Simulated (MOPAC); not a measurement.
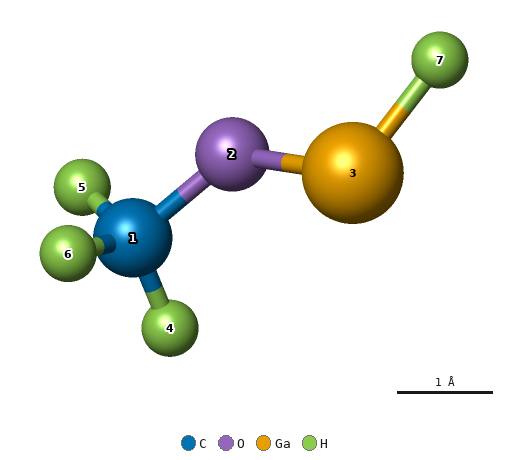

Figure 1. The structure as given in the input (ball-and-stick view, seen at a tilt; atoms are numbered from 1 in the order of the input). Sticks mark near contacts.

**CH₄GaO (charge +1): geometry relaxation (part 1 of 2)**

The run: geometry relaxation of CH₄GaO, charge +1. Method and program: PM6-D3, closed shell, dispersion D3 (MOPAC 23.2.5).

The geometry was optimised with PM6-D3.

### Input file (ch4gao.mop)
```
CYCLES=300 GNORM=0.05 DISP CHARGE=1 PM6-D3 AUX(PRECISION=6) T=10M THREADS=1


C     -0.601444 1     0.838582 1    -0.078099 1
O      0.511525 1     0.008517 1     0.183835 1
Ga     0.749835 1    -1.716978 1    -0.202630 1
H     -0.779967 1     0.932255 1    -1.156699 1
H     -0.307211 1     1.816733 1     0.337020 1
H     -1.498395 1     0.472234 1     0.436828 1
H      2.091990 1    -2.204215 1     0.262543 1
```

Hardware: 1 thread of Arm Neoverse N1, 90 GiB of memory available, shared host.

Command:
```bash
mopac ch4gao.mop
```

### Output
```
MOPAC v23.2.5
PM6-D3 CALCULATION RESULTS

 *  PM6-D3     - CORRECT DISPERSION USING D3 METHOD
 *
 *
 *
 *                 CHARGE ON SYSTEM = +1
 *
 *
 *
 *  THREADS=1  - MULTI-THREADING NOT USED
 *  CYCLES=    - DO A MAXIMUM OF 300 STEPS
 *  GNORM      - EXIT WHEN GRADIENT NORM DROPS BELOW 0.050
 *  AUX        - OUTPUT AUXILIARY INFORMATION
 *  DISP       - PRINT DISPERSION AND HYDROGEN BOND ENERGIES
CYCLES=300 GNORM=0.05 DISP CHARGE=1 PM6-D3 AUX(PRECISION=6) T=10M THREADS=1

   ATOM   CHEMICAL          X               Y               Z
  NUMBER   SYMBOL      (ANGSTROMS)     (ANGSTROMS)     (ANGSTROMS)

     1       C         -0.60144400  *   0.83858200  *  -0.07809900  *
     2       O          0.51152500  *   0.00851700  *   0.18383500  *
     3      Ga          0.74983500  *  -1.71697800  *  -0.20263000  *
     4       H         -0.77996700  *   0.93225500  *  -1.15669900  *
     5       H         -0.30721100  *   1.81673300  *   0.33702000  *
     6       H         -1.49839500  *   0.47223400  *   0.43682800  *
     7       H          2.09199000  *  -2.20421500  *   0.26254300  *

          CARTESIAN COORDINATES

    NO.       ATOM           X           Y           Z

     1         C         -0.6014      0.8386     -0.0781
     2         O          0.5115      0.0085      0.1838
     3        Ga          0.7498     -1.7170     -0.2026
     4         H         -0.7800      0.9323     -1.1567
     5         H         -0.3072      1.8167      0.3370
     6         H         -1.4984      0.4722      0.4368
     7         H          2.0920     -2.2042      0.2625

           Empirical Formula: C H4 O Ga  =     7 atoms

      MOLECULAR POINT GROUP   :   Cs

      RHF CALCULATION, NO. OF DOUBLY OCCUPIED LEVELS = 8

          Geometry optimization using EF

          DIAGONAL MATRIX USED AS START HESSIAN
```

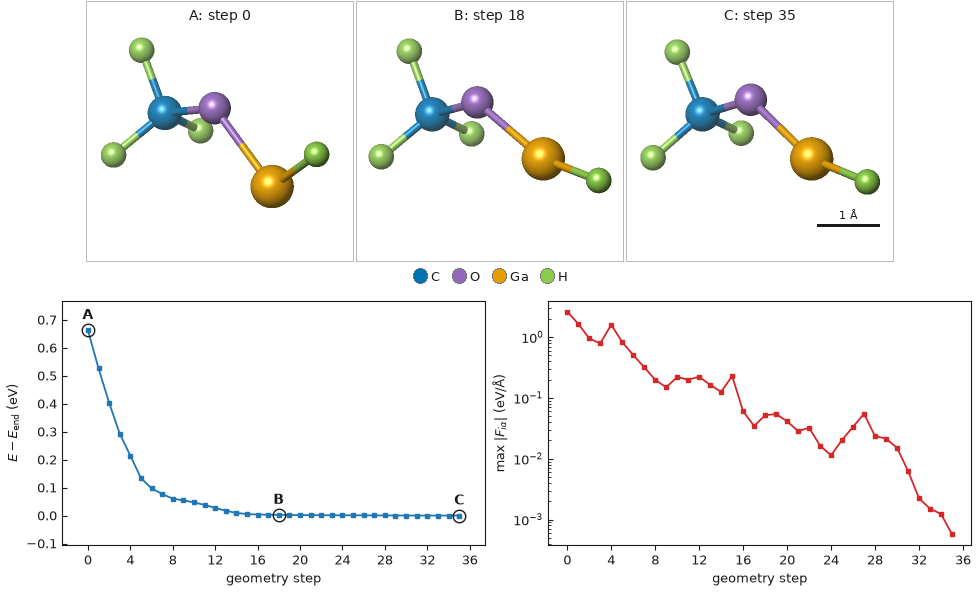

Figure 2. Frames of the relaxation (ball-and-stick view, seen at a tilt) above the curves, on which the letters mark them (steps are counted from 0).

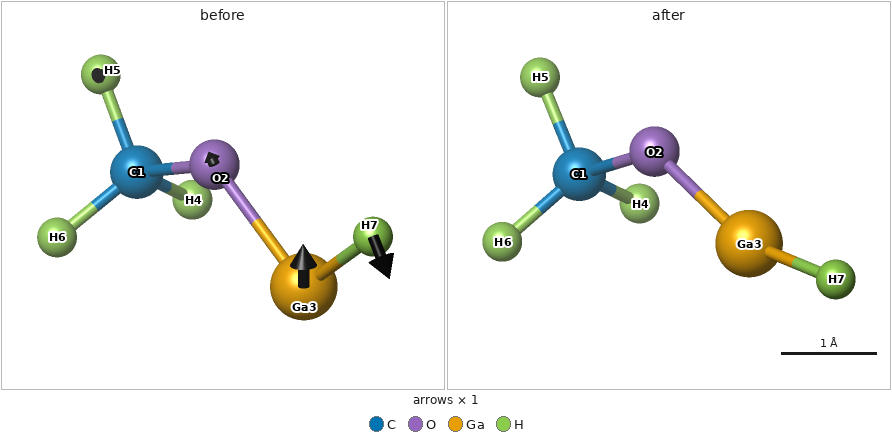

Figure 3. Before (left) and after (right) the relaxation, at one scale (ball-and-stick view, seen at a tilt). The black arrows give the displacements, at true length. After 35 geometry steps the energy has fallen by 0.663 eV. Largest force component: 2.6 eV/Å at the start, 0.00058 eV/Å at the end. H7 moves most after the best rigid fit: 0.49 Å. By element the largest moves are H 0.49 Å, Ga 0.48 Å, O 0.15 Å, C 0.07 Å. Among the contacts that change: O2–Ga3 1.784 → 1.712 Å, C1–O2 1.413 → 1.440 Å, Ga3–H7 1.502 → 1.484 Å, C1–H5 1.103 → 1.114 Å. Among the angles that change: O2–Ga3–H7 111.5° → 159.7°, C1–O2–Ga3 129.3° → 134.8°, O2–C1–H5 104.0° → 100.6°. (Atoms are counted from 1 in the order of the input.)

```
 CYCLE:     1 TIME:   0.008 TIME LEFT: 10.00M  GRAD.:    96.275 HEAT:  181.9831
 CYCLE:     2 TIME:   0.008 TIME LEFT: 10.00M  GRAD.:    72.435 HEAT:  178.8360
 CYCLE:     3 TIME:   0.000 TIME LEFT: 10.00M  GRAD.:    36.710 HEAT:  176.0049
 CYCLE:     4 TIME:   0.000 TIME LEFT: 10.00M  GRAD.:    40.089 HEAT:  173.4481
 CYCLE:     5 TIME:   0.000 TIME LEFT: 10.00M  GRAD.:    63.337 HEAT:  171.6384
 CYCLE:     6 TIME:   0.000 TIME LEFT: 10.00M  GRAD.:    39.795 HEAT:  169.7814
 CYCLE:     7 TIME:   0.000 TIME LEFT: 10.00M  GRAD.:    27.986 HEAT:  168.9341
 CYCLE:     8 TIME:   0.008 TIME LEFT: 10.00M  GRAD.:    16.081 HEAT:  168.4716
 CYCLE:     9 TIME:   0.000 TIME LEFT: 10.00M  GRAD.:    10.670 HEAT:  168.0853
 CYCLE:    10 TIME:   0.000 TIME LEFT: 10.00M  GRAD.:     8.953 HEAT:  167.9466
 CYCLE:    11 TIME:   0.000 TIME LEFT: 10.00M  GRAD.:     9.269 HEAT:  167.7785
 CYCLE:    12 TIME:   0.000 TIME LEFT: 10.00M  GRAD.:     9.735 HEAT:  167.5701
 CYCLE:    13 TIME:   0.000 TIME LEFT: 10.00M  GRAD.:    11.956 HEAT:  167.3194
 CYCLE:    14 TIME:   0.008 TIME LEFT: 10.00M  GRAD.:    10.886 HEAT:  167.0920
 CYCLE:    15 TIME:   0.000 TIME LEFT: 10.00M  GRAD.:     6.927 HEAT:  166.9078
 CYCLE:    16 TIME:   0.000 TIME LEFT: 10.00M  GRAD.:     8.319 HEAT:  166.8131
 CYCLE:    17 TIME:   0.000 TIME LEFT: 10.00M  GRAD.:     3.420 HEAT:  166.7785
 CYCLE:    18 TIME:   0.000 TIME LEFT: 10.00M  GRAD.:     1.985 HEAT:  166.7575
 CYCLE:    19 TIME:   0.000 TIME LEFT: 10.00M  GRAD.:     2.037 HEAT:  166.7461
 CYCLE:    20 TIME:   0.008 TIME LEFT: 10.00M  GRAD.:     1.923 HEAT:  166.7405
 CYCLE:    21 TIME:   0.000 TIME LEFT: 10.00M  GRAD.:     1.906 HEAT:  166.7320
 CYCLE:    22 TIME:   0.000 TIME LEFT: 10.00M  GRAD.:     1.618 HEAT:  166.7266
 CYCLE:    23 TIME:   0.000 TIME LEFT: 10.00M  GRAD.:     1.621 HEAT:  166.7185
 CYCLE:    24 TIME:   0.000 TIME LEFT: 10.00M  GRAD.:     0.799 HEAT:  166.7153
 CYCLE:    25 TIME:   0.008 TIME LEFT: 10.00M  GRAD.:     0.598 HEAT:  166.7144
 CYCLE:    26 TIME:   0.000 TIME LEFT: 10.00M  GRAD.:     0.992 HEAT:  166.7119
 CYCLE:    27 TIME:   0.000 TIME LEFT: 10.00M  GRAD.:     1.389 HEAT:  166.7095
 CYCLE:    28 TIME:   0.000 TIME LEFT: 10.00M  GRAD.:     2.101 HEAT:  166.7034
 CYCLE:    29 TIME:   0.000 TIME LEFT: 10.00M  GRAD.:     1.110 HEAT:  166.6973
 CYCLE:    30 TIME:   0.000 TIME LEFT: 10.00M  GRAD.:     1.067 HEAT:  166.6950
 CYCLE:    31 TIME:   0.008 TIME LEFT: 10.00M  GRAD.:     0.888 HEAT:  166.6936
 CYCLE:    32 TIME:   0.000 TIME LEFT: 10.00M  GRAD.:     0.304 HEAT:  166.6923
 CYCLE:    33 TIME:   0.000 TIME LEFT: 10.00M  GRAD.:     0.134 HEAT:  166.6921
 CYCLE:    34 TIME:   0.000 TIME LEFT: 10.00M  GRAD.:     0.091 HEAT:  166.6921
 CYCLE:    35 TIME:   0.000 TIME LEFT: 10.00M  GRAD.:     0.065 HEAT:  166.6921
 CYCLE:    36 TIME:   0.000 TIME LEFT: 10.00M  GRAD.:     0.029 HEAT:  166.6921

     GRADIENT =  0.02940 IS LESS THAN CUTOFF =  0.05000

 -------------------------------------------------------------------------------
 CYCLES=300 GNORM=0.05 DISP CHARGE=1 PM6-D3 AUX(PRECISION=6) T=10M THREADS=1

     GEOMETRY OPTIMISED USING EIGENVECTOR FOLLOWING (EF).
     SCF FIELD WAS ACHIEVED

                              PM6-D3 CALCULATION

          FINAL HEAT OF FORMATION =        166.69211 KCAL/MOL =     697.43977 KJ/MOL

          TOTAL ENERGY            =     -11970.84383 KCAL/MOL = ELECTRONIC ENERGY + CORE-CORE REPULSION
          ENERGY OF ATOMS         =      12138.37828 KCAL/MOL
                              SUM =        167.53445 KCAL/MOL
          DISPERSION ENERGY       =         -0.84234 KCAL/MOL
                              SUM =        166.69211 KCAL/MOL = FINAL HEAT OF FORMATION

          TOTAL ENERGY            =       -519.10492 EV
          ELECTRONIC ENERGY       =      -1262.30155 EV
          CORE-CORE REPULSION     =        743.19663 EV
          COSMO AREA              =         98.28 SQUARE ANGSTROMS
          COSMO VOLUME            =         80.55 CUBIC ANGSTROMS

          GRADIENT NORM           =          0.02940          =       0.01111 PER ATOM
          IONIZATION POTENTIAL    =         16.981279 EV
          HOMO LUMO ENERGIES (EV) =        -16.981 -6.851
          NO. OF FILLED LEVELS    =          8
          MOLECULAR WEIGHT        =        101.7770         POINT GROUP:  Cs

          MOLECULAR DIMENSIONS (Angstroms)

            Atom       Atom       Distance
            H     7    H     5     5.12165
            H     6    H     4     1.83164
            O     2    H     4     1.42930

          SCF CALCULATIONS        =         38

          WALL-CLOCK TIME         =      0.062 SECONDS
          COMPUTATION TIME        =      0.065 SECONDS

   ATOM   CHEMICAL          X               Y               Z
  NUMBER   SYMBOL      (ANGSTROMS)     (ANGSTROMS)     (ANGSTROMS)

     1       C         -0.66884572  *   0.83977566  *  -0.11447205  *
     2       O          0.46189372  *   0.00100332  *   0.18566084  *
     3      Ga          0.86963662  *  -1.63157170  *  -0.12947063  *
     4       H         -0.78727965  *   0.96602246  *  -1.19944343  *
     5       H         -0.34426168  *   1.79718213  *   0.35420027  *
     6       H         -1.57798549  *   0.46359162  *   0.37448665  *
     7       H          1.64985712  *  -2.89437964  *  -0.13979988  *

                             CARTESIAN COORDINATES

   1    C       -0.668845723     0.839775660    -0.114472048
   2    O        0.461893718     0.001003315     0.185660839
   3   Ga        0.869636615    -1.631571696    -0.129470629
   4    H       -0.787279653     0.966022459    -1.199443427
   5    H       -0.344261677     1.797182131     0.354200274
   6    H       -1.577985487     0.463591620     0.374486646
   7    H        1.649857118    -2.894379635    -0.139799879

           Empirical Formula: C H4 O Ga  =     7 atoms

      MOLECULAR POINT GROUP   :   Cs

                  EIGENVALUES
 -35.29816 -30.13264 -24.59377 -21.51802 -20.92531 -20.76423 -17.22559 -16.98128
  -6.85138  -6.04568  -6.01065  -2.36466  -1.24894   0.54173   0.59079   0.99817

              NET ATOMIC CHARGES AND DIPOLE CONTRIBUTIONS

  ATOM NO.   TYPE          CHARGE      No. of ELECS.   s-Pop       p-Pop
    1          C          -0.140814        4.1408     1.12069     3.02013
    2          O          -0.374852        6.3749     1.76473     4.61012
    3         Ga           0.692715        2.3073     1.30538     1.00191
    4          H           0.169345        0.8307     0.83065
    5          H           0.207485        0.7925     0.79252
    6          H           0.169315        0.8307     0.83068
    7          H           0.276805        0.7232     0.72319
 DIPOLE           X         Y         Z       TOTAL
 POINT-CHG.    -0.340    -2.016    -0.812     2.200
 HYBRID        -0.348     0.611     0.020     0.703
 SUM           -0.688    -1.405    -0.792     1.753

          ATOMIC ORBITAL ELECTRON POPULATIONS

     Atom    s        px        py        pz
    1  C   1.12069   0.89204   0.96887   1.15922
    2  O   1.76473   1.51865   1.36477   1.72670
    3 Ga   1.30538   0.27142   0.54721   0.18328
    4  H   0.83065
    5  H   0.79252
    6  H   0.83068
    7  H   0.72319

 *                    *
 * JOB ENDED NORMALLY *
 *                    *

 TOTAL JOB TIME:             0.06 SECONDS

 == MOPAC DONE ==
```

### Trajectory as extended XYZ (Å, eV, eV/Å), 30 of the 36 frames kept, from step=0 to step=35
```
7
Properties=species:S:1:pos:R:3:forces:R:3 step=0 energy=7.89154
C    -0.6014    0.8386   -0.0781   -0.3824   0.1092  -0.1422
O     0.5115    0.0085    0.1838   -0.3681  -2.4517  -0.8664
Ga    0.7498   -1.7170   -0.2026    1.0016   2.6334   1.2039
H    -0.7800    0.9323   -1.1567    0.0066   0.1661  -0.1259
H    -0.3072    1.8167    0.3370    0.1175   0.2382   0.1215
H    -1.4984    0.4722    0.4368   -0.1189   0.0878   0.1486
H     2.0920   -2.2042    0.2625   -0.2564  -0.7830  -0.3395
7
Properties=species:S:1:pos:R:3:forces:R:3 step=1 energy=7.75506
C    -0.6005    0.8398   -0.0778    0.0437  -0.1404  -0.0245
O     0.5076   -0.0661    0.1586   -1.5632   1.6548  -0.2252
Ga    0.7513   -1.6801   -0.1902    1.6539  -0.9064   0.4813
H    -0.7765    0.9388   -1.1598    0.0658   0.1092  -0.0069
H    -0.3022    1.8205    0.3469    0.2380  -0.1558   0.0454
H    -1.4994    0.4749    0.4403   -0.0039   0.0587   0.0997
H     2.0849   -2.2309    0.2483   -0.4344  -0.6200  -0.3698
7
Properties=species:S:1:pos:R:3:forces:R:3 step=2 energy=7.63229
C    -0.5969    0.8466   -0.0775   -0.6496   0.1309  -0.2215
O     0.4741   -0.0521    0.1420   -0.4031   0.2268  -0.1028
Ga    0.7661   -1.6870   -0.1801    0.9541   0.1462   0.4390
H    -0.7704    0.9537   -1.1638   -0.0060   0.2086   0.0748
H    -0.2949    1.8183    0.3725    0.2249  -0.1435  -0.0182
H    -1.5008    0.4821    0.4389   -0.0698   0.1404   0.0394
H     2.0703   -2.2725    0.2094   -0.0504  -0.7094  -0.2107
7
Properties=species:S:1:pos:R:3:forces:R:3 step=4 energy=7.44295
C    -0.6356    0.8849   -0.0708   -0.2721   0.0783  -1.6087
O     0.3928   -0.0528    0.0971    0.9382  -0.9485   0.1511
Ga    0.8198   -1.6888   -0.1454    0.0933   0.9668   0.2498
H    -0.7566    1.0336   -1.2026   -0.1615   0.1170   1.0127
H    -0.2500    1.7955    0.4105    0.1994   0.2312   0.0927
H    -1.5114    0.5318    0.4369   -0.8054   0.0084   0.1931
H     2.0338   -2.4939    0.0788    0.0080  -0.4532  -0.0908
7
Properties=species:S:1:pos:R:3:forces:R:3 step=5 energy=7.36242
C    -0.6569    0.8877   -0.1062    0.0416   0.6121   0.2629
O     0.3604   -0.0641    0.0927    0.8278  -0.5398   0.1080
Ga    0.8459   -1.6764   -0.1249    0.5508   0.0537   0.0635
H    -0.7578    1.0863   -1.1939   -0.2551  -0.0208   0.3470
H    -0.2183    1.7939    0.4397   -0.1954  -0.4361  -0.4190
H    -1.5352    0.5622    0.4636   -0.3739   0.1222  -0.2932
H     2.0125   -2.6435   -0.0159   -0.5958   0.2087  -0.0693
7
Properties=species:S:1:pos:R:3:forces:R:3 step=6 energy=7.32568
C    -0.6629    0.9031   -0.1013    0.2552  -0.5103   0.2729
O     0.3667   -0.0758    0.0993    0.2075   0.1789   0.0726
Ga    0.8502   -1.6757   -0.1236    0.4985  -0.1419  -0.0025
H    -0.7660    1.0893   -1.1632   -0.2554   0.0254  -0.3882
H    -0.2215    1.7786    0.3980    0.1296   0.3032   0.1668
H    -1.5500    0.5679    0.4366   -0.3827   0.0505  -0.0757
H     1.9977   -2.6486   -0.0325   -0.4526   0.0942  -0.0459
7
Properties=species:S:1:pos:R:3:forces:R:3 step=7 energy=7.30562
C    -0.6623    0.8962   -0.0989    0.2769  -0.1537   0.0855
O     0.3726   -0.0749    0.1012    0.0760   0.2733   0.0655
Ga    0.8512   -1.6756   -0.1221    0.3203  -0.0244  -0.0268
H    -0.7740    1.0909   -1.1708   -0.1588  -0.0569  -0.1013
H    -0.2197    1.7870    0.4000    0.0166   0.0328   0.0446
H    -1.5623    0.5735    0.4260   -0.2706  -0.0042  -0.0426
H     1.9830   -2.6455   -0.0440   -0.2604  -0.0668  -0.0248
```
